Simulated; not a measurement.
# A field across nine layers of BaO(110)

Nine layers of BaO(110) in a weak electric field along the normal (PBEsol in the unnamed code), with the atoms held in place. The curve is the change of the local field over that of the applied one, averaged over planes and then over 2.0 Å along z; ticks mark the 9 atomic layers.

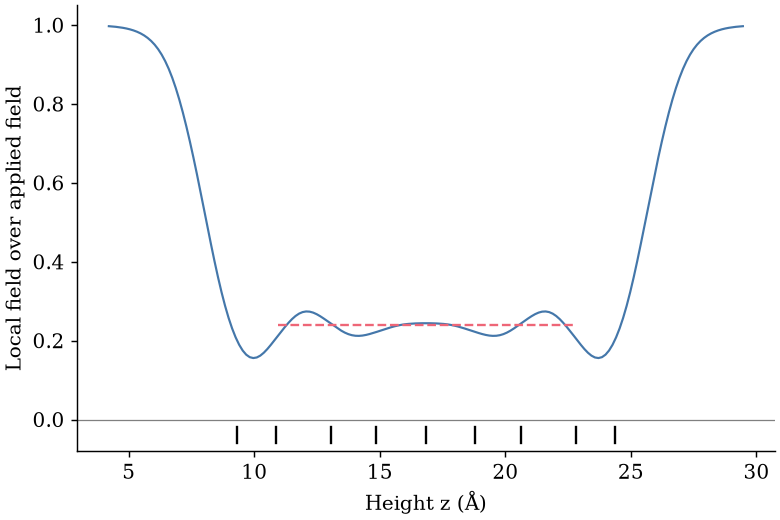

At the edges of the plot the field comes close to the applied one. In the middle it averages 0.24 of the applied field (dashed), whose inverse, about 4.2, is a rough figure for the permittivity of the interior across the layers, from the electrons alone since the atoms are held.

Unless a measurement is named, the values are calculated.

Measured cost of this study's runs, whether or not they are used above (unnamed code, SCF, PBEsol, BaO, 18 atoms, k-mesh 8×6×1, cutoff 420 eV): 2 runs, 22 s each, on 16 threads of Arm Neoverse V2, shared host.
